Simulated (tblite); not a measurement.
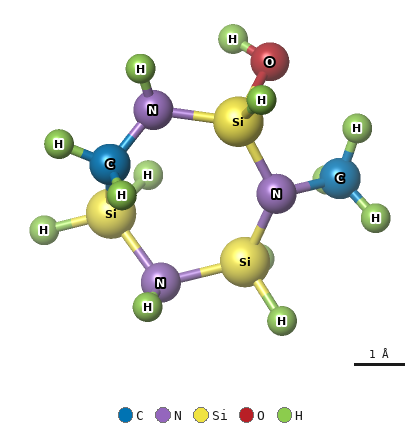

**Figure 1.** The structure as given in the input (ball-and-stick view, seen at a tilt).

# C$_{2}$H$_{13}$N$_{3}$OSi$_{3}$: geometry relaxation (part 1 of 2)

The run: geometry relaxation of C$_{2}$H$_{13}$N$_{3}$OSi$_{3}$. Method and program: GFN2-xTB geometry optimisation, gas phase (tblite 0.8.0).

It belongs to a series of runs on one base structure; here: H on N replaced by CH3.

### Log
```
step      E/eV     max force
  0    -790.48265    2.936
  1    -790.82407    1.201
  2    -790.91326    0.710
  3    -790.95682    0.699
  4    -791.04169    0.742
  5    -791.08546    0.464
  6    -791.11963    0.427
  7    -791.15375    0.465
  8    -791.18799    0.556
  9    -791.21809    0.550
 10    -791.24728    0.481
 11    -791.27860    0.413
 12    -791.31486    0.484
 13    -791.34961    0.398
 14    -791.37345    0.411
 15    -791.38727    0.263
 16    -791.39865    0.233
 17    -791.41308    0.276
 18    -791.42749    0.233
 19    -791.43806    0.252
 20    -791.44467    0.171
 21    -791.45046    0.231
 22    -791.45705    0.217
 23    -791.46605    0.221
 24    -791.47496    0.183
 25    -791.48119    0.151
 26    -791.48661    0.143
 27    -791.49134    0.137
 28    -791.49648    0.174
 29    -791.50222    0.192
 30    -791.50789    0.180
 31    -791.51262    0.184
 32    -791.51644    0.156
 33    -791.52049    0.151
 34    -791.52573    0.203
 35    -791.53155    0.171
 36    -791.53642    0.140
 37    -791.54061    0.137
 38    -791.54521    0.178
 39    -791.55231    0.271
 40    -791.56201    0.247
 41    -791.57291    0.207
 42    -791.58068    0.269
 43    -791.58920    0.256
 44    -791.59728    0.331
 45    -791.61064    0.459
 46    -791.61904    0.223
 47    -791.62330    0.285
 48    -791.62738    0.129
 49    -791.63233    0.155
 50    -791.63932    0.166
 51    -791.64403    0.129
 52    -791.64610    0.563
 53    -791.65042    0.145
 54    -791.65316    0.148
 55    -791.65629    0.137
 56    -791.65939    0.103
 57    -791.66188    0.089
 58    -791.66407    0.084
 59    -791.66597    0.088
 60    -791.66781    0.088
 61    -791.66939    0.071
 62    -791.67041    0.075
 63    -791.67106    0.074
 64    -791.67165    0.095
 65    -791.67238    0.072
 66    -791.67325    0.097
 67    -791.67411    0.078
 68    -791.67485    0.074
 69    -791.67553    0.074
 70    -791.67626    0.077
 71    -791.67714    0.076
 72    -791.67819    0.070
 73    -791.67924    0.062
 74    -791.68013    0.069
 75    -791.68085    0.053
 76    -791.68138    0.040
 77    -791.68182    0.037
 78    -791.68224    0.041
 79    -791.68262    0.045
 80    -791.68298    0.044
 81    -791.68341    0.056
 82    -791.68390    0.059
 83    -791.68439    0.045
 84    -791.68480    0.040
 85    -791.68517    0.036
 86    -791.68553    0.047
 87    -791.68598    0.044
 88    -791.68651    0.059
 89    -791.68707    0.052
 90    -791.68766    0.066
 91    -791.68825    0.071
 92    -791.68870    0.044
 93    -791.68909    0.053
 94    -791.68944    0.051
 95    -791.68999    0.082
 96    -791.69056    0.084
 97    -791.69121    0.074
 98    -791.69175    0.050
 99    -791.69225    0.056
100    -791.69281    0.059
101    -791.69351    0.072
102    -791.69431    0.063
103    -791.69518    0.081
104    -791.69612    0.068
105    -791.69707    0.066
106    -791.69799    0.072
107    -791.69882    0.060
108    -791.69910    0.170
109    -791.70000    0.056
110    -791.70045    0.045
111    -791.70085    0.045
112    -791.70119    0.038
113    -791.70152    0.032
114    -791.70180    0.033
115    -791.70204    0.036
116    -791.70230    0.049
117    -791.70256    0.051
118    -791.70284    0.037
119    -791.70308    0.028
120    -791.70322    0.024
121    -791.70329    0.017
122    -791.70336    0.018
123    -791.70343    0.017
124    -791.70349    0.016
125    -791.70355    0.015
126    -791.70358    0.011
127    -791.70360    0.012
128    -791.70362    0.013
129    -791.70365    0.014
130    -791.70368    0.014
131    -791.70373    0.019
132    -791.70378    0.017
133    -791.70384    0.022
134    -791.70390    0.028
135    -791.70397    0.030
136    -791.70404    0.026
137    -791.70412    0.019
138    -791.70420    0.021
139    -791.70430    0.023
140    -791.70443    0.029
141    -791.70459    0.028
142    -791.70473    0.025
143    -791.70483    0.018
144    -791.70489    0.017
145    -791.70499    0.028
146    -791.70515    0.038
147    -791.70539    0.041
148    -791.70563    0.033
149    -791.70580    0.024
150    -791.70589    0.025
151    -791.70600    0.024
152    -791.70614    0.026
153    -791.70642    0.030
154    -791.70659    0.033
155    -791.70676    0.029
156    -791.70687    0.023
157    -791.70701    0.021
158    -791.70708    0.019
159    -791.70717    0.017
160    -791.70722    0.015
161    -791.70726    0.015
162    -791.70729    0.013
163    -791.70731    0.009
```

### Trajectory as extended XYZ (Å, eV, eV/Å), 10 of the 164 frames kept, from step=0 to step=163
```
22
Properties=species:S:1:pos:R:3:forces:R:3 step=0 energy=-790.48265
C     2.5352    0.5938   -0.0013   -0.2770  -0.3300  -0.9530
N     1.2607    0.0842    0.5328    0.8650   0.2270  -0.1110
Si    1.0718   -1.4989   -0.0635    0.0510  -2.0620   0.1040
N    -0.4968   -2.2792   -0.0624   -0.2110   0.3780   0.5810
Si   -1.6999   -1.2362   -0.8112    0.7290  -0.6290  -0.3630
C    -2.1969   -0.0669    0.5672   -1.6000  -0.2350   0.0730
N    -1.5522    1.1674    0.2730    0.1210   1.5200   0.4490
Si    0.1437    1.3511    0.5543   -0.4430   2.8570  -0.5090
O     0.6727    2.5163   -0.6138   -2.3370  -0.9200  -0.1030
H     3.3670    0.0248    0.4264   -0.1820   0.3890   0.0060
H     2.4721    0.3548   -1.0949    0.7600   0.6200   0.7210
H     2.6117    1.6832    0.1176    0.2210  -0.7020   0.1650
H     1.5794   -1.5654   -1.4436   -0.3060  -0.0380  -0.1140
H     1.9692   -2.3968    0.6964   -0.1900   0.1640   0.1330
H    -0.7946   -2.6968    0.8434    0.4570   0.4180  -1.1320
H    -2.8490   -1.9437   -1.3627    0.0160  -0.2140  -0.0140
H    -0.9735   -0.4544   -1.8516   -0.4210  -0.3260   0.1710
H    -1.9775   -0.4874    1.5637   -0.0720   0.2760  -0.0960
H    -3.2966    0.1030    0.5060    0.5080  -0.1140   0.2740
H    -2.0758    1.9852    0.6483    0.5840  -0.8330  -0.3410
H     0.2771    2.0711    1.8497    0.2480  -0.2170  -0.1420
H    -0.0585    2.7103   -1.2745    1.4800  -0.2280   1.1990
22
Properties=species:S:1:pos:R:3:forces:R:3 step=18 energy=-791.42749
C     2.6209    0.6187   -0.0491    0.0500   0.0360   0.0760
N     1.2508    0.1525    0.1102   -0.0540   0.1100   0.0350
Si    1.1216   -1.5522   -0.1321   -0.0360   0.0520   0.1040
N    -0.4888   -2.1505   -0.0598   -0.0530  -0.0410  -0.0830
Si   -1.7878   -1.2860   -0.7816   -0.0320  -0.0810  -0.1650
C    -2.3275   -0.0201    0.5379    0.0450   0.0500  -0.0180
N    -1.5577    1.1984    0.3651    0.1550   0.0280  -0.0660
Si    0.1430    1.4392    0.5196    0.1000   0.1310   0.1240
O     0.4400    2.7479   -0.4264   -0.0630  -0.1380   0.0370
H     3.3162    0.0024    0.5208   -0.0420  -0.1400  -0.0240
H     2.9177    0.5912   -1.0959    0.0370  -0.0420  -0.0980
H     2.7362    1.6362    0.3067   -0.1190   0.1260  -0.0170
H     1.5864   -1.8737   -1.4784    0.1490  -0.0050  -0.1790
H     1.8463   -2.2856    0.8992    0.1610  -0.0660   0.1460
H    -0.7169   -2.8314    0.6421    0.0850   0.0180  -0.0160
H    -2.7907   -2.2806   -1.1729   -0.1240   0.0310   0.1200
H    -1.2866   -0.5994   -1.9765   -0.0880  -0.0230   0.0750
H    -2.1707   -0.4518    1.5330   -0.0460  -0.0090   0.0940
H    -3.3831    0.2300    0.4658   -0.1320   0.0250  -0.0550
H    -2.0599    2.0087    0.6999    0.0140  -0.0350   0.0010
H     0.5879    1.9398    1.8430   -0.1160  -0.0810  -0.1720
H    -0.0075    2.7856   -1.2714    0.1090   0.0540   0.0820
22
Properties=species:S:1:pos:R:3:forces:R:3 step=36 energy=-791.53642
C     2.6353    0.6463   -0.0730   -0.0120  -0.0610  -0.0480
N     1.2541    0.1808   -0.0080   -0.0040   0.0180   0.0670
Si    1.1730   -1.5354   -0.1829   -0.0060   0.0460   0.0510
N    -0.4400   -2.1571   -0.1841   -0.0140   0.0290   0.0330
Si   -1.8659   -1.3580   -0.7321   -0.0580  -0.0480  -0.0520
C    -2.3729    0.0083    0.4938    0.0160   0.0480   0.0310
N    -1.5497    1.1910    0.3285    0.0650   0.0460  -0.1150
Si    0.1447    1.4117    0.5357    0.0680   0.0350   0.0460
O     0.5007    2.7948   -0.2603   -0.0300   0.0630   0.0480
H     3.2873    0.0083    0.5248   -0.0260   0.0240   0.1000
H     3.0041    0.5957   -1.0982   -0.0390   0.0790  -0.0730
H     2.7234    1.6679    0.2881   -0.0450  -0.0570  -0.0770
H     1.8423   -1.8973   -1.4455   -0.0840   0.0230   0.0130
H     1.8528   -2.1696    0.9573    0.0230  -0.0670   0.0170
H    -0.5914   -2.9106    0.4651    0.0370  -0.0020  -0.0780
H    -2.9471   -2.3547   -0.7659    0.0580  -0.0430   0.0120
H    -1.6298   -0.7777   -2.0563    0.0120  -0.0410   0.0580
H    -2.3467   -0.3539    1.5293    0.0590  -0.0710   0.0510
H    -3.4133    0.2837    0.3075   -0.0170   0.0860  -0.0510
H    -2.0415    2.0178    0.6391    0.0290   0.0000  -0.0330
H     0.5490    1.8044    1.9003   -0.0540  -0.0590  -0.0660
H     0.2210    2.9231   -1.1642    0.0210  -0.0500   0.0660
22
Properties=species:S:1:pos:R:3:forces:R:3 step=54 energy=-791.65316
C     2.6095    0.6989   -0.1606   -0.0030  -0.0080   0.0050
N     1.2495    0.2108    0.0181    0.0310   0.0300  -0.0590
Si    1.1709   -1.5051   -0.1361    0.0330   0.0260   0.0100
N    -0.4439   -2.1224   -0.0785    0.0020  -0.0170  -0.0400
Si   -1.9423   -1.4601   -0.6230   -0.0360   0.0450  -0.0070
C    -2.3650    0.1011    0.3801    0.0360  -0.0040   0.0400
N    -1.4833    1.2237    0.1095    0.0290  -0.0170   0.0250
Si    0.1397    1.3862    0.6556    0.0050  -0.0080  -0.0280
O     0.5866    2.8638    0.1166    0.0380  -0.0160   0.1420
H     3.3001    0.1832    0.5102   -0.0150   0.0390  -0.0050
H     2.9515    0.5292   -1.1849   -0.0430  -0.0250   0.0340
H     2.6558    1.7639    0.0480    0.0220  -0.0400   0.0020
H     1.8515   -1.8131   -1.4077   -0.0620  -0.0450  -0.0330
H     1.8650   -2.1915    0.9667    0.0300   0.0170   0.0320
H    -0.4474   -3.1274   -0.0069    0.0240   0.0780   0.0080
H    -2.9228   -2.5015   -0.2912   -0.0660  -0.0170  -0.0020
H    -2.0050   -1.1591   -2.0605    0.0590   0.0050   0.0170
H    -2.3577   -0.1512    1.4471   -0.0460   0.0070   0.0630
H    -3.3854    0.4112    0.1407    0.0130  -0.0610  -0.0210
H    -1.9660    2.0964    0.2814   -0.0340  -0.0170  -0.0820
H     0.3465    1.5684    2.0974   -0.0110  -0.0390   0.0000
H     0.5818    3.0140   -0.8229   -0.0080   0.0650  -0.1020
22
Properties=species:S:1:pos:R:3:forces:R:3 step=72 energy=-791.67819
C     2.6154    0.6970   -0.1830   -0.0010   0.0090  -0.0140
N     1.2493    0.2233   -0.0265    0.0090   0.0080  -0.0180
Si    1.1657   -1.4937   -0.1494    0.0280  -0.0150   0.0020
N    -0.4430   -2.1184   -0.0478   -0.0060  -0.0650   0.0240
Si   -1.9455   -1.4696   -0.5932   -0.0190   0.0380   0.0160
C    -2.3711    0.0990    0.3970    0.0220   0.0460   0.0080
N    -1.4756    1.2008    0.0800    0.0290   0.0180  -0.0080
Si    0.1344    1.3685    0.6570   -0.0020   0.0300  -0.0200
O     0.5984    2.8713    0.2082   -0.0100   0.0010  -0.0110
H     3.2887    0.2042    0.5238   -0.0320   0.0350  -0.0260
H     2.9749    0.4830   -1.1921   -0.0020   0.0030   0.0350
H     2.6650    1.7688   -0.0109    0.0000  -0.0440  -0.0130
H     1.7783   -1.8558   -1.4411    0.0100   0.0090  -0.0060
H     1.8948   -2.1326    0.9602    0.0180  -0.0210  -0.0040
H    -0.4289   -3.1232    0.0202   -0.0190   0.0620   0.0270
H    -2.9395   -2.5089   -0.2899   -0.0080  -0.0010  -0.0140
H    -1.9459   -1.1434   -2.0247   -0.0200  -0.0080  -0.0160
H    -2.3688   -0.1131    1.4741    0.0070   0.0060  -0.0260
H    -3.3881    0.4086    0.1466   -0.0020  -0.0440  -0.0130
H    -1.9652    2.0852    0.0986    0.0200  -0.0500   0.0120
H     0.3133    1.4643    2.1098   -0.0180   0.0020   0.0030
H     0.5829    3.1041   -0.7176   -0.0070  -0.0210   0.0610
```

Cost: the GFN2-xTB geometry optimisation behind this (22 atoms in its input) took 3.3 s on one thread of Arm Neoverse N1, with a peak memory of 0.18 GiB. The host was shared with other jobs.
